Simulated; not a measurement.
**Si64O defect cell: relaxing the atoms and nudged elastic band**

Aim: for Si64O defect cell, 3 runs in a chain (relaxing the atoms and nudged elastic band).

Program: an electronic-structure code. Level of theory: DFT r2SCAN, scalar-relativistic, plane waves, PAW. These are calculated values, not measurements.

### 1 The structure to begin with

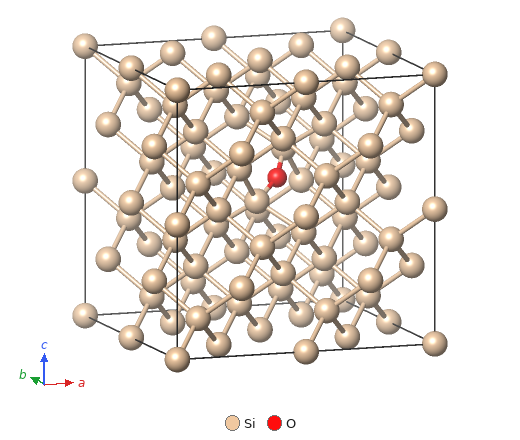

Start, viewed slightly off an axis; silicon light orange, oxygen red. Atoms on the faces are drawn again on the opposite ones.

Structure file:

```
Si O
1.0
    10.86200    0.00000    0.00000
     0.00000   10.86200    0.00000
     0.00000    0.00000   10.86200
Si O
64 1
Direct
  0.00000 0.00000 0.00000
  0.00000 0.00000 0.50000
  0.00000 0.50000 0.00000
  0.00000 0.50000 0.50000
  0.50000 0.00000 0.00000
  0.50000 0.00000 0.50000
  0.50000 0.50000 0.00000
  0.48140 0.48140 0.48140
  0.00000 0.25000 0.25000
  0.00000 0.25000 0.75000
  0.00000 0.75000 0.25000
  0.00000 0.75000 0.75000
  0.50000 0.25000 0.25000
  0.50000 0.25000 0.75000
  0.50000 0.75000 0.25000
  0.50000 0.75000 0.75000
  0.25000 0.00000 0.25000
  0.25000 0.00000 0.75000
  0.25000 0.50000 0.25000
  0.25000 0.50000 0.75000
  0.75000 0.00000 0.25000
  0.75000 0.00000 0.75000
  0.75000 0.50000 0.25000
  0.75000 0.50000 0.75000
  0.25000 0.25000 0.00000
  0.25000 0.25000 0.50000
  0.25000 0.75000 0.00000
  0.25000 0.75000 0.50000
  0.75000 0.25000 0.00000
  0.75000 0.25000 0.50000
  0.75000 0.75000 0.00000
  0.75000 0.75000 0.50000
  0.12500 0.12500 0.12500
  0.12500 0.12500 0.62500
  0.12500 0.62500 0.12500
  0.12500 0.62500 0.62500
  0.62500 0.12500 0.12500
  0.62500 0.12500 0.62500
  0.62500 0.62500 0.12500
  0.64360 0.64360 0.64360
  0.12500 0.37500 0.37500
  0.12500 0.37500 0.87500
  0.12500 0.87500 0.37500
  0.12500 0.87500 0.87500
  0.62500 0.37500 0.37500
  0.62500 0.37500 0.87500
  0.62500 0.87500 0.37500
  0.62500 0.87500 0.87500
  0.37500 0.12500 0.37500
  0.37500 0.12500 0.87500
  0.37500 0.62500 0.37500
  0.37500 0.62500 0.87500
  0.87500 0.12500 0.37500
  0.87500 0.12500 0.87500
  0.87500 0.62500 0.37500
  0.87500 0.62500 0.87500
  0.37500 0.37500 0.12500
  0.37500 0.37500 0.62500
  0.37500 0.87500 0.12500
  0.37500 0.87500 0.62500
  0.87500 0.37500 0.12500
  0.87500 0.37500 0.62500
  0.87500 0.87500 0.12500
  0.87500 0.87500 0.62500
  0.58505 0.55122 0.55122
```

### 2 Relaxing the atoms: Si64O defect cell, no spin

The input, input.yaml:

```yaml
crystal:
  lattice:
    - [10.862, 0.0, 0.0]
    - [0.0, 10.862, 0.0]
    - [0.0, 0.0, 10.862]
  atoms:
    - { symbol: Si, position: [0.0, 0.0, 0.0] }
    - { symbol: Si, position: [0.0, 0.0, 0.5] }
    - { symbol: Si, position: [0.0, 0.5, 0.0] }
    - { symbol: Si, position: [0.0, 0.5, 0.5] }
    - { symbol: Si, position: [0.5, 0.0, 0.0] }
    - { symbol: Si, position: [0.5, 0.0, 0.5] }
    - { symbol: Si, position: [0.5, 0.5, 0.0] }
    - { symbol: Si, position: [0.48139637, 0.48139637, 0.48139637] }
    - { symbol: Si, position: [0.0, 0.25, 0.25] }
    - { symbol: Si, position: [0.0, 0.25, 0.75] }
    - { symbol: Si, position: [0.0, 0.75, 0.25] }
    - { symbol: Si, position: [0.0, 0.75, 0.75] }
    - { symbol: Si, position: [0.5, 0.25, 0.25] }
    - { symbol: Si, position: [0.5, 0.25, 0.75] }
    - { symbol: Si, position: [0.5, 0.75, 0.25] }
    - { symbol: Si, position: [0.5, 0.75, 0.75] }
    - { symbol: Si, position: [0.25, 0.0, 0.25] }
    - { symbol: Si, position: [0.25, 0.0, 0.75] }
    - { symbol: Si, position: [0.25, 0.5, 0.25] }
    - { symbol: Si, position: [0.25, 0.5, 0.75] }
    - { symbol: Si, position: [0.75, 0.0, 0.25] }
    - { symbol: Si, position: [0.75, 0.0, 0.75] }
    - { symbol: Si, position: [0.75, 0.5, 0.25] }
    - { symbol: Si, position: [0.75, 0.5, 0.75] }
    - { symbol: Si, position: [0.25, 0.25, 0.0] }
    - { symbol: Si, position: [0.25, 0.25, 0.5] }
    - { symbol: Si, position: [0.25, 0.75, 0.0] }
    - { symbol: Si, position: [0.25, 0.75, 0.5] }
    - { symbol: Si, position: [0.75, 0.25, 0.0] }
    - { symbol: Si, position: [0.75, 0.25, 0.5] }
    - { symbol: Si, position: [0.75, 0.75, 0.0] }
    - { symbol: Si, position: [0.75, 0.75, 0.5] }
    - { symbol: Si, position: [0.125, 0.125, 0.125] }
    - { symbol: Si, position: [0.125, 0.125, 0.625] }
    - { symbol: Si, position: [0.125, 0.625, 0.125] }
    - { symbol: Si, position: [0.125, 0.625, 0.625] }
    - { symbol: Si, position: [0.625, 0.125, 0.125] }
    - { symbol: Si, position: [0.625, 0.125, 0.625] }
    - { symbol: Si, position: [0.625, 0.625, 0.125] }
    - { symbol: Si, position: [0.64360363, 0.64360363, 0.64360363] }
    - { symbol: Si, position: [0.125, 0.375, 0.375] }
    - { symbol: Si, position: [0.125, 0.375, 0.875] }
    - { symbol: Si, position: [0.125, 0.875, 0.375] }
    - { symbol: Si, position: [0.125, 0.875, 0.875] }
    - { symbol: Si, position: [0.625, 0.375, 0.375] }
    - { symbol: Si, position: [0.625, 0.375, 0.875] }
    - { symbol: Si, position: [0.625, 0.875, 0.375] }
    - { symbol: Si, position: [0.625, 0.875, 0.875] }
    - { symbol: Si, position: [0.375, 0.125, 0.375] }
    - { symbol: Si, position: [0.375, 0.125, 0.875] }
    - { symbol: Si, position: [0.375, 0.625, 0.375] }
    - { symbol: Si, position: [0.375, 0.625, 0.875] }
    - { symbol: Si, position: [0.875, 0.125, 0.375] }
    - { symbol: Si, position: [0.875, 0.125, 0.875] }
    - { symbol: Si, position: [0.875, 0.625, 0.375] }
    - { symbol: Si, position: [0.875, 0.625, 0.875] }
    - { symbol: Si, position: [0.375, 0.375, 0.125] }
    - { symbol: Si, position: [0.375, 0.375, 0.625] }
    - { symbol: Si, position: [0.375, 0.875, 0.125] }
    - { symbol: Si, position: [0.375, 0.875, 0.625] }
    - { symbol: Si, position: [0.875, 0.375, 0.125] }
    - { symbol: Si, position: [0.875, 0.375, 0.625] }
    - { symbol: Si, position: [0.875, 0.875, 0.125] }
    - { symbol: Si, position: [0.875, 0.875, 0.625] }
    - { symbol: O, position: [0.585051, 0.5512245, 0.5512245] }
scf:
  occupations: { method: fixed }
output:
  forces: true
  stress: false
  eigenvalues: true
kpoints:
  mp_grid: { grid: [2, 2, 2], shift: [0.5, 0.5, 0.5] }
hamiltonian:
  xc: r2scan
relax:
  f_tol: 0.01
  max_steps: 100
```

Launch:

```
> dft run input.yaml --threads 8 --pin off --max-ram 18432MiB --backend cpu --events-out ev --progress --plain --runs-dir out
```

The program printed, cut to the lines that bear on the results:

```text
Warning: RAYON_NUM_THREADS=8 ignored (pool sized by the plan → 8); use --threads N
[...]
Pseudopotentials: kind: paw
Pseudopotential: Si, paw, valence charge 4, recommended cutoff 500 eV (meta_gga), Si.paw
Pseudopotential: O, paw, valence charge 6, recommended cutoff 500 eV (meta_gga), O.paw
Functional definition: r2SCAN
[...]
Crystal: 65 atoms, lattice volume = 1281.532 Å³
Basis set: ecut = 500 eV, 32531 PW (Γ), exchange–correlation on 320×320×320 points (64 copies of the dense FFT grid, shifted against one another)
Bands: 196, of which v1, the nominal top of the filled ones, is band 131 counted from 1 (130 counted from 0)
Symmetry: 2 space group operations
[...]
    - { symbol: Si, position: [0.373017227705261, 0.3734941535066659, 0.12233349166372262] }
    - { symbol: Si, position: [0.36839803938920956, 0.36986312542361044, 0.6235868672528876] }
    - { symbol: Si, position: [0.3764335056205192, 0.8739775193746314, 0.12557722012704864] }
    - { symbol: Si, position: [0.37533304401198336, 0.8746620313108935, 0.6244446982351427] }
    - { symbol: Si, position: [0.8736329253189966, 0.3763906423092744, 0.12631167548753092] }
    - { symbol: Si, position: [0.8721125085018665, 0.37790774620123213, 0.6252457946154005] }
    - { symbol: Si, position: [0.8753555291450843, 0.875803838532114, 0.12705446681636426] }
    - { symbol: Si, position: [0.8824882417565523, 0.8830180595024558, 0.6283693751270453] }
    - { symbol: O, position: [0.5909845855791102, 0.5483035588798931, 0.5483035588798931] }
```

It took 3 min on 8 threads of Intel Xeon Platinum 8488C (Sapphire Rapids), shared host; peak memory 5.7 GiB.

The steps of the relaxation:

```
step  E - E(step 1) (eV/cell)  largest force component (eV/Å)
   1                   0.0000                          1.2427
   2                  -0.6190                          0.7181
   3                  -0.6576                          0.3011
   4                  -0.6728                          0.0481
   5                  -0.6739                          0.0179
   6                  -0.6741                          0.0046
```

Step 1 is the start.

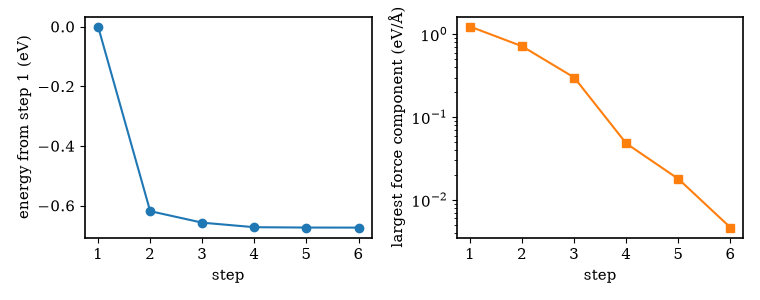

Energy and largest force along the relaxation.

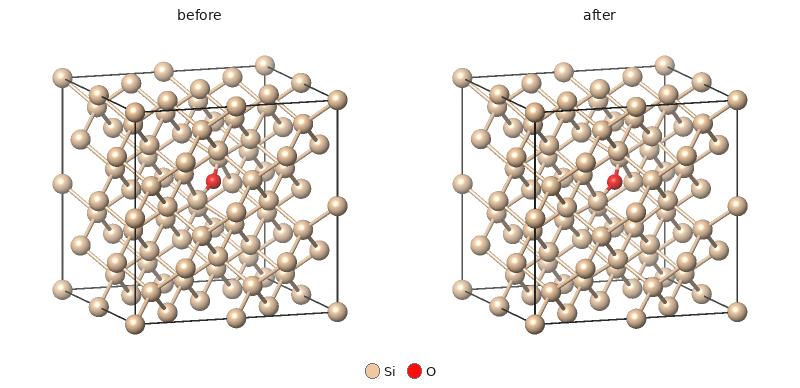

The structure before (left) and after (right) the relaxation, drawn at the same scale.

### 3 Relaxing the atoms

input.yaml: that of step 2 with these lines changed.

```diff
@@ -13,3 +13,3 @@
     - { symbol: Si, position: [0.5, 0.5, 0.0] }
-    - { symbol: Si, position: [0.48139637, 0.48139637, 0.48139637] }
+    - { symbol: Si, position: [0.48139637, 0.51860363, 0.51860363] }
     - { symbol: Si, position: [0.0, 0.25, 0.25] }
@@ -45,3 +45,3 @@
     - { symbol: Si, position: [0.625, 0.625, 0.125] }
-    - { symbol: Si, position: [0.64360363, 0.64360363, 0.64360363] }
+    - { symbol: Si, position: [0.625, 0.625, 0.625] }
     - { symbol: Si, position: [0.125, 0.375, 0.375] }
@@ -50,3 +50,3 @@
     - { symbol: Si, position: [0.125, 0.875, 0.875] }
-    - { symbol: Si, position: [0.625, 0.375, 0.375] }
+    - { symbol: Si, position: [0.64360363, 0.35639637, 0.35639637] }
     - { symbol: Si, position: [0.625, 0.375, 0.875] }
@@ -70,3 +70,3 @@
     - { symbol: Si, position: [0.875, 0.875, 0.625] }
-    - { symbol: O, position: [0.585051, 0.5512245, 0.5512245] }
+    - { symbol: O, position: [0.585051, 0.4487755, 0.4487755] }
 scf:
```

Launch:

```
> dft run input.yaml --threads 8 --pin off --max-ram 18432MiB --backend cpu --events-out ev --progress --plain --runs-dir out
```

The program printed, cut to the lines that bear on the results:

```text
Warning: RAYON_NUM_THREADS=8 ignored (pool sized by the plan → 8); use --threads N
[...]
[... 4 set-up lines as earlier in the session ...]
[...]
Crystal: 65 atoms, lattice volume = 1281.532 Å³
[...]
    - { symbol: Si, position: [0.3730172336474486, 0.8776665068158371, 0.6265058491983496] }
    - { symbol: Si, position: [0.8824882321102843, 0.371630629536266, 0.11698194820155461] }
    - { symbol: Si, position: [0.8721125323815655, 0.37475420267026854, 0.622092267198708] }
    - { symbol: Si, position: [0.8753555373178805, 0.8729455327607641, 0.12419616077440143] }
    - { symbol: Si, position: [0.8736329225706252, 0.8736883244182416, 0.6236093579602361] }
    - { symbol: O, position: [0.5909845481458109, 0.4516964408359833, 0.4516964408359833] }
```

It took 2.6 min on 8 threads of Intel Xeon Platinum 8488C (Sapphire Rapids), shared host; peak memory 5.7 GiB.

The steps of the relaxation:

| step | energy from step 1 (eV/cell) | largest force component (eV/Å) |
| --- | --- | --- |
| 1 | 0.0000 | 1.2427 |
| 2 | -0.6190 | 0.7181 |
| 3 | -0.6576 | 0.3011 |
| 4 | -0.6728 | 0.0481 |
| 5 | -0.6739 | 0.0180 |
| 6 | -0.6741 | 0.0046 |

Step 1 is the start.

[end of part 1 of 3]
